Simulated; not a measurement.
# FHInS (charge −1): what the fields show

Input file:

```
crystal:
  periodic: [false, false, false]
  atoms:
    - { symbol: F, position_ang: [-1.72187, 0.00638, 0.87715] }
    - { symbol: In, position_ang: [0.10975, 0.03357, -0.086] }
    - { symbol: S, position_ang: [1.80927, -1.44215, 0.39524] }
    - { symbol: H, position_ang: [-0.19715, 1.40219, -1.1864] }
total_charge: -1
basis:
  gaussian: { orbitals: def2-SVP }
hamiltonian:
  xc: pbe0
  dispersion: d4
relax:
  f_tol: 0.02
  max_steps: 50
output:
  orbitals: {}
```

Command:

```sh
dft run input.yaml --threads 1 --pin off --max-ram 2048MiB --backend cpu --events-out ev --progress --plain --runs-dir out
```

The fields are those of the relaxed geometry.

Core potentials replace the inner electrons of In.

The calculation used an electronic-structure code, RKS PBE0-D4/def2-SVP.

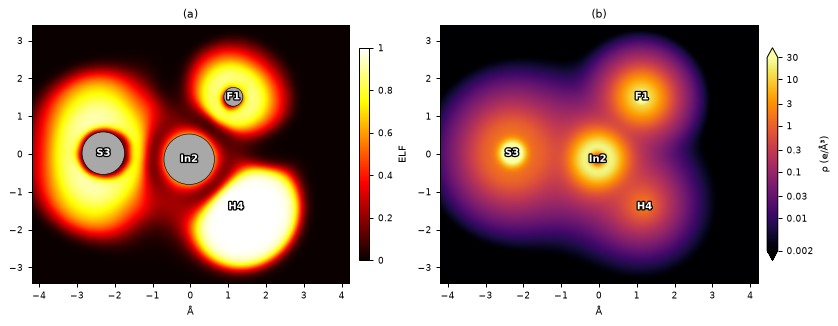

Figure 1. (a) ELF; (b) electron density on the molecular plane. Grey discs cover the atomic cores in the ELF map.

**What does the map show?**

The section cuts through F, In, S and H sites. In–F (2.02 Å): the density is about 0.6 e/Å³ at the midpoint; the ELF peaks at about 0.85 in the valence shell of F, 0.5 Å from its nucleus, and drops to about 0.10 between the two atoms. In–S (2.28 Å): ρ is about 0.61 e/Å³ halfway; the ELF peaks at about 0.75 in the valence shell of S, 0.9 Å from its nucleus, and drops to about 0.20 between the two atoms. In–H (1.76 Å): the density is about 1 e/Å³ at the midpoint; the ELF climbs to about 1 towards the hydrogen. The ELF also peaks beside S3 and F1, away from the bonds: lone-pair regions.

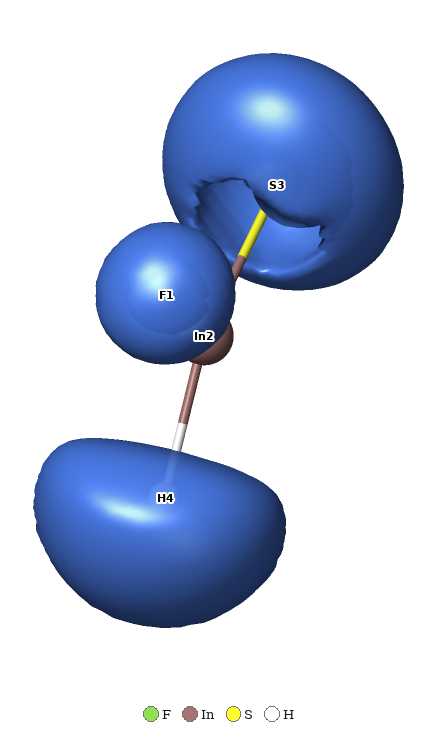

Figure 2. Isosurface of the electron localisation function at 0.8 (blue), seen at an oblique angle. Only the valence region is drawn (cores and ρ < 0.01 e/Å³ removed).

**Where are the electrons localised?**

The ELF exceeds this value in one region around a hydrogen nucleus, one ring or bowl of non-bonding electrons around S and one region wrapped around F (its valence shell).

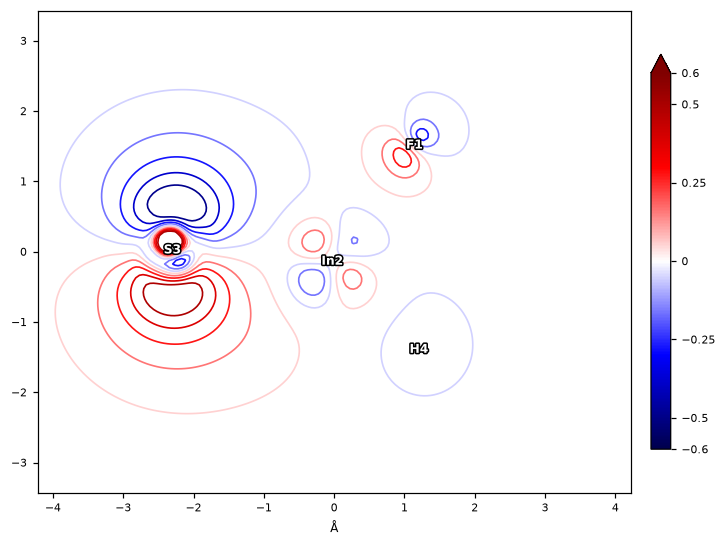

Figure 3. The HOMO on the molecular plane (values in Å⁻³ᐟ²; the overall sign is arbitrary).

**Where does this orbital lie, and at what energy?**

By Hirshfeld shares it lies mainly on S3 (about 85 %) and In2 (about 10 %); it is symmetric in the molecular plane (an in-plane orbital: σ, lone-pair or in-plane π type); largely a lone pair of S3. Its energy is −0.93 eV.

The PBE0-D4/def2-SVP relaxation behind this (4 atoms in its input) needed 9.2 s on one thread of Arm Neoverse V1, with a peak memory of 0.13 GiB. The host was shared, and the program was a development build.
